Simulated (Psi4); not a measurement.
Excited-state calculation of SiF₂

System: SiF₂.
Method: TDDFT (B3LYP)/cc-pVQZ, RKS (Psi4 1.11).

The geometry comes from this level: GFN2-xTB.

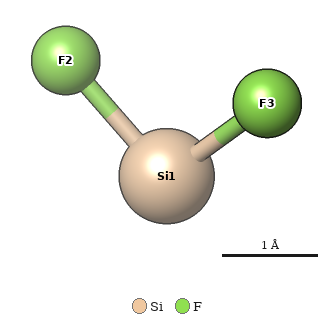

Fig. 1: The structure as given in the input (ball-and-stick view, seen at a tilt; atoms are numbered from 1 in the order of the input). Bond lengths as drawn: F–Si 1.62 Å.

Summary

| quantity | value |
| --- | --- |
| outcome | converged |
| total energy | −489.407721 hartree |
| basis functions | 169 |
| HOMO | −8.42 eV |
| LUMO | −2.50 eV |
| dipole moment | 1.67 D |
| lowest excitation | 5.60 eV |
| hardware | 1 thread of Intel Xeon (Emerald Rapids), 16 GiB of memory available, shared host |
| wall time | 43 s |
| peak memory | 1 GiB |

Input (f2si.py)
```python
import psi4

psi4.set_memory(1600000000)
psi4.set_num_threads(1)
psi4.core.set_output_file('psi4.out', False)

m = psi4.geometry("""
0 1
Si     0.004220    -0.007680    -0.744810
F      1.165930    -0.017340     0.380560
F     -1.170150     0.025020     0.364240
symmetry c1
""")

options = {'basis': 'cc-pVQZ', 'puream': True, 'scf_type': 'df', 'dft_radial_points': 99, 'dft_spherical_points': 590, 'save_jk': True}
psi4.set_options(options)

from psi4.driver.procrouting.response.scf_response import tdscf_excitations
E, wfn = psi4.energy('b3lyp', molecule=m, return_wfn=True)
states = tdscf_excitations(wfn, states=4, tda=False)
for k, s in enumerate(states, 1):
    print(f"root {k}: {s['EXCITATION ENERGY'] * 27.211386:.4f} eV  f = {s['OSCILLATOR STRENGTH (LEN)']:.4f}  {s['SYMMETRY']}")
print(f'total energy {E:.8f} hartree = {E * 27.211386:.5f} eV')
```

Launch command:
```bash
python f2si.py
```

Output
```
=> Loading Basis Set <=

    Name: CC-PVQZ
    Role: ORBITAL
    Keyword: BASIS

         ---------------------------------------------------------
                                   SCF
                              RKS Reference
                        1 Threads,   1525 MiB Core
         ---------------------------------------------------------

  ==> Geometry <==

    Molecular point group: c1
    Full point group: Cs

    Geometry (in Angstrom), charge = 0, multiplicity = 1:

       Center              X                  Y                   Z               Mass
    ------------   -----------------  -----------------  -----------------  -----------------
         SI          -0.003765847938    -0.643477657112     0.000000000000    27.976926534650
         F           -1.165459227342     0.481950958505     0.000000000000    18.998403162730
         F            1.171004790839     0.465630108467    -0.000000000000    18.998403162730

  Running in c1 symmetry.

  Rotational constants: A =      0.83809  B =      0.32506  C =      0.23422 [cm^-1]
  Rotational constants: A =  25125.36196  B =   9745.19104  C =   7021.72553 [MHz]
  Nuclear repulsion =  100.838229127014060

  Charge       = 0
  Multiplicity = 1
  Electrons    = 32
  Nalpha       = 16
  Nbeta        = 16

  ==> Algorithm <==

  SCF Algorithm Type is DF.
  DIIS enabled.
  MOM disabled.
  Fractional occupation disabled.
  Guess Type is SAD.
  Energy threshold   = 1.00e-06
  Density threshold  = 1.00e-06
  Integral threshold = 1.00e-12

  ==> Primary Basis <==

  Basis Set: CC-PVQZ
    Blend: CC-PVQZ
    Number of shells: 47
    Number of basis functions: 169
    Number of Cartesian functions: 214
    Spherical Harmonics?: true
    Max angular momentum: 4

  ==> DFT Potential <==

   => LibXC <=

    Version 7.1.2

   => Composite Functional: B3LYP <=

    B3LYP Hyb-GGA Exchange-Correlation Functional

    Deriv               =              1
    GGA                 =           TRUE
    Meta                =          FALSE

    Exchange Hybrid     =           TRUE
    MP2 Hybrid          =          FALSE

   => Exchange Functionals <=

    0.0800   Slater exchange
    0.7200         Becke 88

   => Exact (HF) Exchange <=

    0.2000               HF

   => Correlation Functionals <=

    0.1900   Vosko, Wilk & Nusair (VWN5_RPA)
    0.8100   Lee, Yang & Parr

   => LibXC Density Thresholds  <==

    XC_HYB_GGA_XC_B3LYP:  1.00E-15

   => Molecular Quadrature <=

    Radial Scheme          =       TREUTLER
    Pruning Scheme         =           NONE
    Nuclear Scheme         =       TREUTLER

    Blocking Scheme        =         OCTREE
    BS radius alpha        =              1
    Pruning alpha          =              1
    Radial Points          =             99
    Spherical Points       =            590
    Total Points           =         169988
    Total Blocks           =           1298
    Max Points             =            256
    Max Functions          =            167
    Weights Tolerance      =       1.00E-15

   => Loading Basis Set <=

    Name: (CC-PVQZ AUX)
    Role: JKFIT
    Keyword: DF_BASIS_SCF

  ==> Integral Setup <==

  DFHelper Memory: AOs need 0.083 GiB; user supplied 0.492 GiB.
  SCF_SUBTYPE=INCORE selected. In-core MEM_DF algorithm will be used.
  Using in-core AOs.

  ==> MemDFJK: Density-Fitted J/K Matrices <==

    J tasked:                   Yes
    K tasked:                   Yes
    wK tasked:                   No
    Memory [MiB]:               504
    Algorithm:                 Core
    Schwarz Cutoff:           1E-12
    Mask sparsity (%):       2.2408
    Fitting Condition:        1E-10

   => Auxiliary Basis Set <=

  Basis Set: (CC-PVQZ AUX)
    Blend: CC-PVQZ-JKFIT
    Number of shells: 96
    Number of basis functions: 360
    Number of Cartesian functions: 475
    Spherical Harmonics?: true
    Max angular momentum: 5

  Cached 100.0% of DFT collocation blocks in 0.625 [GiB].

  Minimum eigenvalue in the overlap matrix is 2.5220735121E-04.
  Reciprocal condition number of the overlap matrix is 5.1350021838E-05.
    Using symmetric orthogonalization.

  ==> Pre-Iterations <==

  SCF Guess: Superposition of Atomic Densities via on-the-fly atomic UHF (no occupation information).

   -------------------------
    Irrep   Nso     Nmo
   -------------------------
     A        169     169
   -------------------------
    Total     169     169
   -------------------------

  ==> Iterations <==

                           Total Energy        Delta E     RMS |[F,P]|

   @DF-RKS iter SAD:  -488.83083521209068   -4.88831e+02   0.00000e+00
   @DF-RKS iter   1:  -489.29174001493431   -4.60905e-01   3.71962e-03 ADIIS/DIIS
   @DF-RKS iter   2:  -489.01895077928691    2.72789e-01   6.77102e-03 ADIIS/DIIS
   @DF-RKS iter   3:  -489.40635235513150   -3.87402e-01   3.52718e-04 ADIIS/DIIS
   @DF-RKS iter   4:  -489.40768903448611   -1.33668e-03   5.84614e-05 DIIS
   @DF-RKS iter   5:  -489.40771901881681   -2.99843e-05   1.41464e-05 DIIS
   @DF-RKS iter   6:  -489.40772054140763   -1.52259e-06   7.26007e-06 DIIS
   @DF-RKS iter   7:  -489.40772095415747   -4.12750e-07   1.52628e-06 DIIS
   @DF-RKS iter   8:  -489.40772097344723   -1.92898e-08   2.05649e-07 DIIS
  Energy and wave function converged.

  ==> Post-Iterations <==

   Electrons on quadrature grid:
      Ntotal   =   32.0000009656 ; deviation = 9.656e-07

    Orbital Energies [Eh]
    ---------------------

    Doubly Occupied:

       1A    -66.234476     2A    -24.679208     3A    -24.678750
       4A     -5.359393     5A     -3.721854     6A     -3.718761
       7A     -3.714777     8A     -1.210925     9A     -1.182988
      10A     -0.567569    11A     -0.496223    12A     -0.474219
      13A     -0.470090    14A     -0.436537    15A     -0.413803
      16A     -0.309527

    Virtual:

      17A     -0.091981    18A     -0.015254    19A      0.023397
      20A      0.100520    21A      0.119582    22A      0.156452
      23A      0.168562    24A      0.193604    25A      0.200130
      26A      0.237651    27A      0.270737    28A      0.284073
      29A      0.492847    30A      0.518611    31A      0.575405
      32A      0.584123    33A      0.587040    34A      0.597357
      35A      0.638156    36A      0.646795    37A      0.671211
      38A      0.675725    39A      0.692949    40A      0.699428
      41A      0.727984    42A      0.736212    43A      0.756121
      44A      0.785195    45A      0.789131    46A      0.815499
      47A      0.821041    48A      0.856558    49A      1.008925
      50A      1.061604    51A      1.266379    52A      1.369228
      53A      1.380854    54A      1.430705    55A      1.506011
      56A      1.576272    57A      1.690089    58A      1.707183
      59A      1.753237    60A      1.800910    61A      1.846953
      62A      1.874873    63A      1.898523    64A      1.905307
      65A      1.911802    66A      1.965408    67A      2.025311
      68A      2.057675    69A      2.066053    70A      2.081503
      71A      2.105034    72A      2.128333    73A      2.158347
      74A      2.183617    75A      2.209384    76A      2.264755
      77A      2.276514    78A      2.439300    79A      2.487249
      80A      2.494855    81A      2.579933    82A      2.621342
      83A      2.638340    84A      3.216701    85A      3.250578
      86A      3.261985    87A      3.325271    88A      3.481360
      89A      3.532162    90A      4.138787    91A      4.150798
      92A      4.151277    93A      4.191029    94A      4.269298
      95A      4.334601    96A      4.355542    97A      4.472415
      98A      4.482005    99A      4.512641   100A      4.583815
     101A      4.694040   102A      4.735228   103A      4.762331
     104A      4.941468   105A      4.983350   106A      5.037236
     107A      5.044999   108A      5.146168   109A      5.189045
     110A      5.211472   111A      5.648579   112A      5.654581
     113A      5.700882   114A      5.744685   115A      5.786101
     116A      5.810530   117A      6.463248   118A      7.194968
     119A      9.802353   120A     11.350132   121A     11.350850
     122A     11.360245   123A     11.369346   124A     11.373922
     125A     11.374273   126A     11.374495   127A     11.375833
     128A     11.376212   129A     11.384491   130A     11.389692
     131A     11.396725   132A     11.398191   133A     11.412214
     134A     11.415083   135A     11.419530   136A     11.454037
     137A     11.482028   138A     12.306420   139A     12.308713
     140A     12.316977   141A     12.411686   142A     13.399131
     143A     13.549194   144A     14.529246   145A     14.531208
     146A     14.537393   147A     14.548159   148A     14.604681
     149A     14.630539   150A     14.705662   151A     14.710783
     152A     14.851464   153A     14.869840   154A     14.885989
     155A     14.890548   156A     14.989408   157A     15.176505
     158A     15.758797   159A     15.799906   160A     15.837616
     161A     15.841893   162A     16.122855   163A     16.134552
     164A     16.142239   165A     16.210311   166A     16.210395
     167A     16.254534   168A     52.214875   169A     52.344623

    Final Occupation by Irrep:
              A
    DOCC [    16 ]
    NA   [    16 ]
    NB   [    16 ]

  @DF-RKS Final Energy:  -489.40772097344723

   => Energetics <=

    Nuclear Repulsion Energy =            100.8382291270140598
    One-Electron Energy =                -880.9921088245015426
    Two-Electron Energy =                 324.5473911319755871
    DFT Exchange-Correlation Energy =     -33.8012324079353235
    Empirical Dispersion Energy =           0.0000000000000000
    VV10 Nonlocal Energy =                  0.0000000000000000
    Total Energy =                       -489.4077209734472262

Computation Completed

Properties will be evaluated at   0.000000,   0.000000,   0.000000 [a0]

Properties computed using the SCF density matrix

 Multipole Moments:

 ------------------------------------------------------------------------------------
     Multipole            Electronic (a.u.)      Nuclear  (a.u.)        Total (a.u.)
 ------------------------------------------------------------------------------------

 L = 1.  Multiply by 2.5417464519 to convert [e a0] to [Debye]
 Dipole X            :          0.0041479           -0.0053135           -0.0011656
 Dipole Y            :          0.2524514           -0.9079333           -0.6554819
 Dipole Z            :         -0.0000000            0.0000000           -0.0000000
 Magnitude           :                                                    0.6554829

 ------------------------------------------------------------------------------------

	total time  =          6 seconds =       0.10 minutes

******************************************************************************************
**********                               WARNING                                **********
**********       The names of excited state variables changed between 1.5       **********
**********     and 1.6. For a quick solution, remove the symmetry specifier     **********
**********   from the variable name. For full details, see 'Notes on Psivars'   **********
**********                        in the documentation.                         **********
******************************************************************************************

         ---------------------------------------------------------
                         TDSCF excitation energies
         ---------------------------------------------------------

  ==> Options <==

     Residual threshold  : 1.0000e-04
     Initial guess       : denominators
     Reference           : RHF
     Solver type         : RPA (Hamiltonian)

  ==> Requested Excitations <==

      4 singlet states with A symmetry

  ==> Seeking the lowest 4 singlet states with A symmetry

                        Generalized Hamiltonian Solver

  ==> Options <==

    Max number of iterations        = 60
    Eigenvector tolerance           = 1.0000e-04
    Max number of expansion vectors = 800

  => Iterations <=
                              Max[D[value]]     Max[|R|]   # vectors
  HamiltonianSolver iter   1:   3.10355e-01  2.06846e-01     16
  HamiltonianSolver iter   2:   1.30736e-02  6.74093e-02     24
  HamiltonianSolver iter   3:   4.65889e-04  1.60776e-02     32
  HamiltonianSolver iter   4:   1.65987e-05  6.03478e-03     40
  HamiltonianSolver iter   5:   2.21413e-06  1.72274e-03     48
  HamiltonianSolver iter   6:   2.10916e-07  4.97391e-04     56
  HamiltonianSolver iter   7:   1.36766e-08  1.98831e-04     62
  HamiltonianSolver iter   8:   2.33641e-09  6.79612e-05     66      Converged

******************************************************************************************
**********                               WARNING                                **********
**********  Length-gauge rotatory strengths are **NOT** gauge-origin invariant  **********
******************************************************************************************

                                    Excitation Energy         Total Energy        Oscillator Strength             Rotatory Strength
     #   Sym: GS->ES (Trans)        au              eV              au          au (length)    au (velocity)    au (length)    au (velocity)
    ---- -------------------- --------------- --------------- --------------- --------------- --------------- --------------- ---------------
     1        A->A (1 A)       0.20585         5.60150        -489.20187       0.1704          0.1779         -0.0000         -0.0000
     2        A->A (1 A)       0.26877         7.31368        -489.13895       0.0000          0.0000          0.0000          0.0000
     3        A->A (1 A)       0.27691         7.53497        -489.13082       0.2551          0.2675         -0.0000          0.0000
     4        A->A (1 A)       0.30569         8.31822        -489.10203       0.2955          0.3294         -0.0000         -0.0000

Contributing excitations and de-excitations
Only contributions with abs(coeff) > 1.00e-01 will be printed:

Excited State    1 (1 A):   0.20585 au   221.34 nm f = 0.1704
  Sums of squares: Xssq =  1.019075e+00; Yssq =  1.907524e-02; Xssq - Yssq =  1.000000e+00
     16a  ->  17a     0.995329 (99.068%)
     16a  <-  17a    -0.118230 ( 1.398%)

Excited State    2 (1 A):   0.26877 au   169.52 nm f = 0.0000
  Sums of squares: Xssq =  1.000099e+00; Yssq =  9.889619e-05; Xssq - Yssq =  1.000000e+00
     15a  ->  17a     0.998399 (99.680%)

Excited State    3 (1 A):   0.27691 au   164.55 nm f = 0.2551
  Sums of squares: Xssq =  1.006214e+00; Yssq =  6.214068e-03; Xssq - Yssq =  1.000000e+00
     14a  ->  17a    -0.304899 ( 9.296%)
     16a  ->  18a     0.946145 (89.519%)

Excited State    4 (1 A):   0.30569 au   149.05 nm f = 0.2955
  Sums of squares: Xssq =  1.002477e+00; Yssq =  2.476586e-03; Xssq - Yssq =  1.000000e+00
     13a  ->  17a    -0.142895 ( 2.042%)
     16a  ->  19a    -0.981405 (96.315%)

******************************************************************************************
**********                               WARNING                                **********
**********       The names of excited state variables changed between 1.5       **********
**********     and 1.6. For a quick solution, remove the symmetry specifier     **********
**********   from the variable name. For full details, see 'Notes on Psivars'   **********
**********                        in the documentation.                         **********
******************************************************************************************
```

Standard output
```
root 1: 5.6015 eV  f = 0.1704  A
root 2: 7.3137 eV  f = 0.0000  A
root 3: 7.5350 eV  f = 0.2551  A
root 4: 8.3182 eV  f = 0.2955  A
total energy -489.40772097 hartree = -13317.46241 eV
```

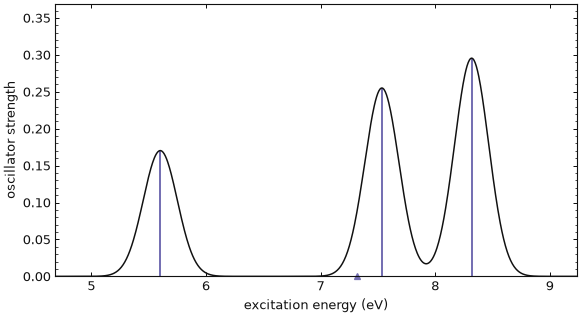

Fig. 2: Computed excitations as sticks (degenerate states added up, dark ones marked on the axis), with a Gaussian envelope of 0.35 eV full width at half maximum, scaled to the tallest. Of the 4 states the lowest lies at 5.60 eV (f = 0.170); the strongest line is at 8.32 eV, or 149 nm (f = 0.296).

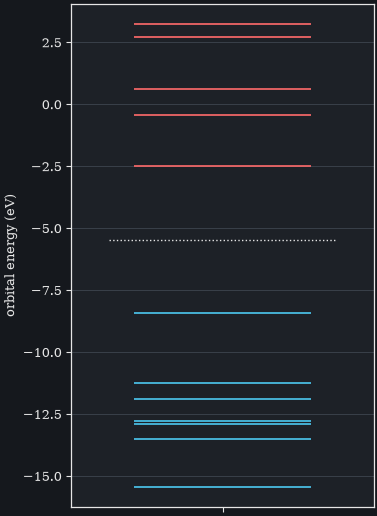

Fig. 3: Orbital energies near the frontier; the dotted line parts filled from empty levels, and levels within 0.02 eV of each other stand side by side. Highest filled −8.42 eV, lowest empty −2.50 eV, 5.92 eV apart.
